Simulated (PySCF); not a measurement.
Coordinates of C₈H₇F₅, SMILES FC(F)(F)C(F)(F)[C@@H]1C=C[C@@H]2C[C@@H]21 (Å):

```xyz
20

F      2.5293     1.6276     0.4127
C      2.2085     1.1144    -0.7748
F      3.3181     0.9701    -1.4838
F      1.4157     1.9743    -1.4045
C      1.5068    -0.2451    -0.5906
F      1.1235    -0.6555    -1.8165
F      2.4501    -1.1105    -0.1544
C      0.3520    -0.2347     0.3928
C     -0.3251    -1.5833     0.4928
C     -1.6560    -1.4680     0.4258
C     -2.0771    -0.0636     0.1771
C     -1.6231     0.4987    -1.1447
C     -0.7894     0.7245     0.0803
H      0.8109     0.0283     1.3624
H      0.2367    -2.5128     0.5974
H     -2.3594    -2.3000     0.5028
H     -2.9708     0.3423     0.6584
H     -2.1510     1.3735    -1.5325
H     -1.2746    -0.2042    -1.9044
H     -0.7266     1.7403     0.4751
```

GIAO shifts, PBE0/pcSseg-1 (IEF-PCM dichloromethane), PySCF 2.14.0, at a PBE0-D3(BJ)/def2-SVP geometry (no frequency check), against TMS for ¹H computed at the same level. fully decoupled, line heights follow the number of nuclei, widths are arbitrary (no quadrupolar broadening); values of one conformer, averaged over methyl-type rotors and exact or near symmetry; other conformers aren't averaged in.

> Which ¹H signals does it give?

7 signals.


```tsv
δ (ppm)	nuclei	atoms
6.59	1	H16
5.59	1	H15
3.70	1	H14
2.08	1	H17
1.63	1	H20
0.81	1	H18
0.44	1	H19
```

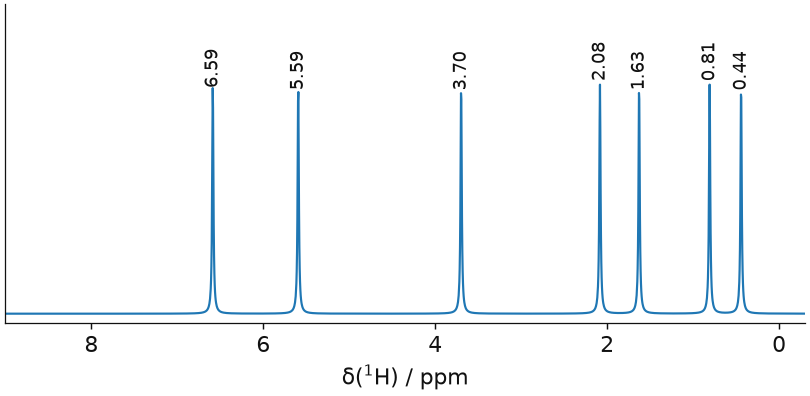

Cost: the PBE0/pcSseg-1 NMR shielding run behind this (20 atoms in its input) took 68 s of wall time on one thread of Arm Neoverse V1, with a peak memory of 1.3 GiB. The host was shared, so the time is rough.
